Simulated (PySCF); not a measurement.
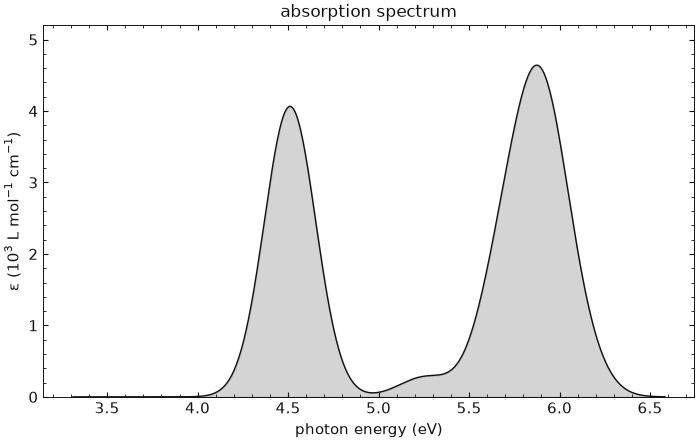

Vertical TDDFT excitations, CAM-B3LYP/def2-SVPD with PySCF 2.14.0, at a PBE0-D3(BJ)/def2-SVP geometry (no frequency check), gas phase. The lowest 6 singlet states are shown; each is broadened by a Gaussian of 1/e half-width 0.20 eV.

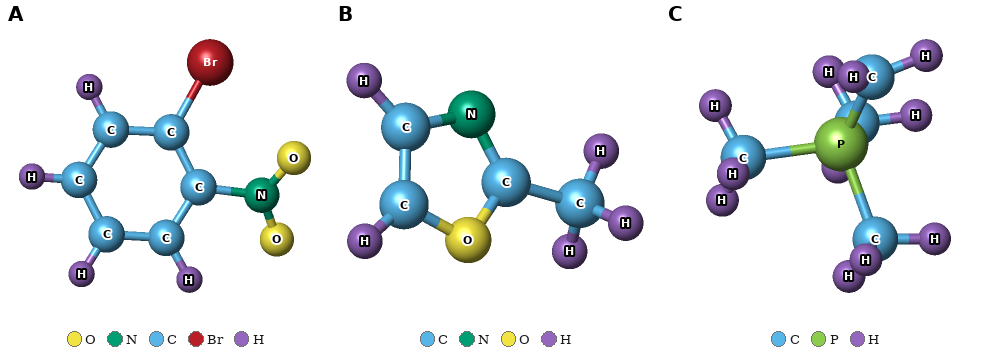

Question: Which molecule gives this spectrum? Choose among the lettered structures.

Answer: Structure C, C₄H₁₁P, SMILES C=P(C)(C)C. Its lowest singlet lies at 4.51 eV (f = 0.050) and the brightest of those computed is S1 at 4.51 eV (275 nm), f = 0.050, mainly HOMO → LUMO (89 %).

Note: states above the negative HOMO energy depend on the basis; core orbitals are frozen in the response.

Cost: 3 timed runs behind this (TDDFT CAM-B3LYP/def2-SVPD; inputs of 11 to 16 atoms) needed 26 to 95 s of wall time each, on one thread of Arm Neoverse V1. The hosts were shared with other jobs, which can slow a run.
